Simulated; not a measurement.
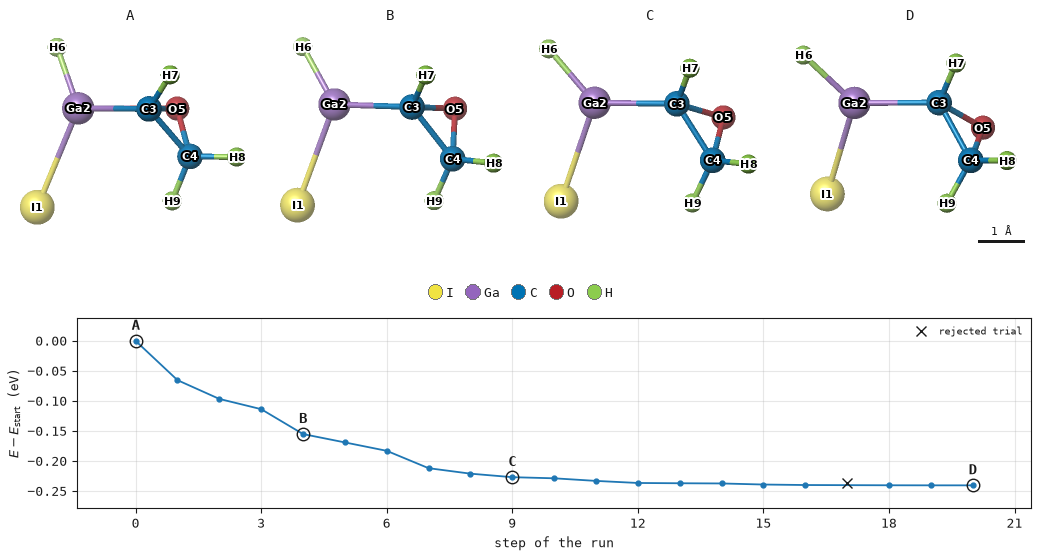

Frames of a relaxation of C2H4GaIO, marked on the history of the run. Style: ball-and-stick. Shown at a tilt.

The start comes from GFN2-xTB.

All numbers below come from RKS PBE0-D4/def2-TZVP.

The input:
```yaml
crystal:
  periodic: [false, false, false]
  atoms:
    - {symbol: I, position_ang: [-2.485050, 1.844550, 0.299160]}
    - {symbol: Ga, position_ang: [-0.021500, 1.520350, 0.088390]}
    - {symbol: C, position_ang: [0.748070, -0.267300, 0.504130]}
    - {symbol: C, position_ang: [-0.181560, -1.255210, -0.036750]}
    - {symbol: O, position_ang: [0.395230, -0.356940, -0.943120]}
    - {symbol: H, position_ang: [0.884830, 2.580230, -0.554160]}
    - {symbol: H, position_ang: [1.760220, -0.635580, 0.678000]}
    - {symbol: H, position_ang: [0.154270, -2.280010, -0.163570]}
    - {symbol: H, position_ang: [-1.254500, -1.150090, 0.127910]}
basis:
  gaussian: {orbitals: def2-TZVP}
hamiltonian: {xc: pbe0, dispersion: d4}
relax: {f_tol: 0.005, max_steps: 150}
```

Command:
```bash
dft run in.yaml --threads 4 --pin off --events-out ev --progress --plain --max-ram 10444MiB
```

**Describe the path.**

After 19 accepted moves (20 points after the start) the energy has fallen by 0.240 eV. The largest force component goes from 1.2 to 0.0039 eV/Å. The line search rejected the trial step at point 17 of the run, counted from 0. The atom that moves furthest after the best rigid fit is H6 (1.15 Å). Largest moves by element: H 1.15 Å, O 0.72 Å, C 0.64 Å, I 0.63 Å, Ga 0.15 Å. Near-neighbour distances that change, for instance: Ga2–O5 2.182 → 2.895 Å, C3–O5 1.492 → 1.433 Å, Ga2–C3 1.990 → 1.965 Å, Ga2–H6 1.535 → 1.560 Å. Bond angles that change, for instance: Ga2–C3–O5 76.1° → 116.0°, Ga2–C3–H7 134.0° → 118.8°, Ga2–C3–C4 106.5° → 120.3°. From step 0 to 4: O5 moves most (0.39 Å), energy −0.155 eV. From step 4 to 9: H6 moves most (0.52 Å), energy −0.072 eV. From step 9 to 20: H6 moves most (0.42 Å), energy −0.014 eV.

| step | E − E(0), eV | largest force component, eV/Å | note |
| --- | --- | --- | --- |
| 0 | 0.0000 | 1.2051 |  |
| 1 | -0.0654 | 0.6146 |  |
| 2 | -0.0966 | 0.3450 |  |
| 3 | -0.1136 | 0.5177 |  |
| 4 | -0.1551 | 1.0696 |  |
| 5 | -0.1690 | 1.0367 |  |
| 6 | -0.1830 | 0.5575 |  |
| 7 | -0.2118 | 0.2802 |  |
| 8 | -0.2209 | 0.1569 |  |
| 9 | -0.2268 | 0.1522 |  |
| 10 | -0.2287 | 0.2460 |  |
| 11 | -0.2330 | 0.1281 |  |
| 12 | -0.2365 | 0.0548 |  |
| 13 | -0.2369 | 0.0398 |  |
| 14 | -0.2372 | 0.0591 |  |
| 15 | -0.2390 | 0.1265 |  |
| 16 | -0.2399 | 0.0626 |  |
| 17 | -0.2369 | 0.1913 | rejected |
| 18 | -0.2403 | 0.0121 |  |
| 19 | -0.2404 | 0.0154 |  |
| 20 | -0.2404 | 0.0039 |  |

Cost: the PBE0-D4/def2-TZVP relaxation behind this (9 atoms in its input) took 1.8 min (wall time) on 4 threads of Arm Neoverse V1. The host was shared with other jobs. The program was a development build.
